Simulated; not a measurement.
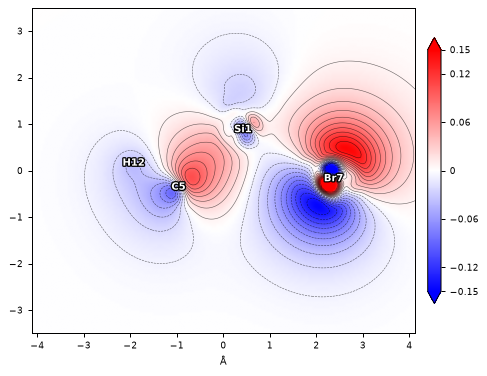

*CH5BrSi···CH4. The HOMO on the plane of atoms C5, Si1 and Br7 (values in Å⁻³ᐟ²; the overall sign is arbitrary).*

The product side of a reaction path; geometry: PBE0-D4/def2-TZVP.

Computed with an electronic-structure code, RKS PBE0-D4/def2-TZVPP.

```csv
atom,x (Å),y (Å),z (Å)
Si,-1.4384,-0.9958,-0.4714
C,1.3123,1.1948,1.5855
H,-2.3935,-1.9646,-1.0620
H,-0.9819,-1.4925,0.8490
C,-0.0137,-0.6517,-1.6120
H,0.3125,1.5314,1.3119
Br,-2.5763,0.8866,-0.1015
H,1.5992,1.6463,2.5348
H,2.0237,1.4935,0.8152
H,1.3176,0.1094,1.6872
H,-0.3702,-0.2633,-2.5679
H,0.5439,-1.5739,-1.7988
H,0.6648,0.0800,-1.1699
```

Where does this orbital lie, and at what energy?

Its weight (Hirshfeld) is mainly on Br7 (about 75 %), Si1 (about 10 %) and H3 (about 5 %); largely a lone pair of Br7. Its energy is −8.26 eV.

Run time: the PBE0-D4/def2-TZVPP run behind this (13 atoms in its input) took 2.3 s on 8 threads of Arm Neoverse V2. The host was shared, and the program was a development build.
